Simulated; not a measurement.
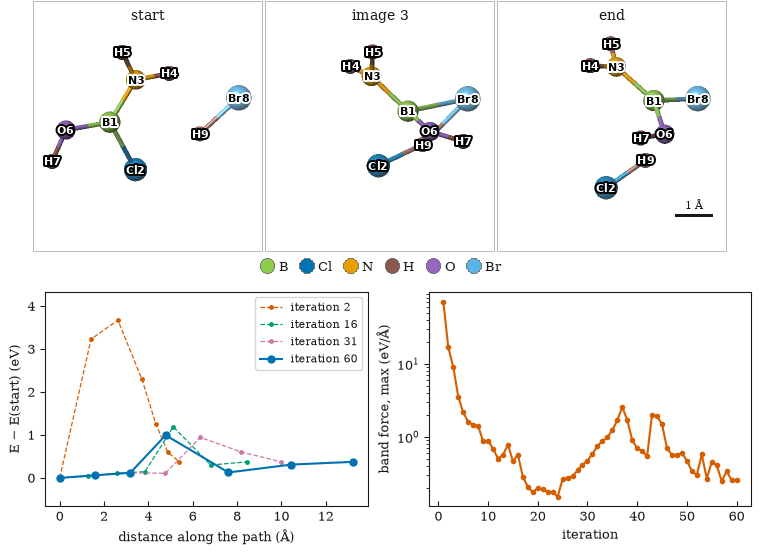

A nudged-elastic-band calculation for BNH4OBrCl. Images are numbered from 0 (start) to 6 (end). The plot follows the band through its iterations. The picture is a ball-and-stick view, seen at a tilt.

The calculation used RKS LDA/def2-SVP. Run with 5 movable images; climbing image; force threshold 0.05 eV/Å; iteration limit 60; starting path through a guess of the saddle point.

Q: Did the band converge, and can the barrier be trusted?

A: The result isn't final. The band hadn't converged when the run stopped after 60 iterations. The largest component of the band force went from 72 to 0.26 eV/Å. The barrier read from it is provisional, though the highest image hardly moved in the last two iterations. The first iteration put the highest image at 15.91 eV. Relative to the start the highest point is image 3 at +0.99 eV and the end lies at +0.37 eV, but the profile dips to +0.13 eV at image 4 on the way, so there may be an intermediate minimum, or an end is no minimum.

Cost: 5.4 min on 4 threads of Arm Neoverse N1, with other jobs on the host, peak memory 0.17 GiB.
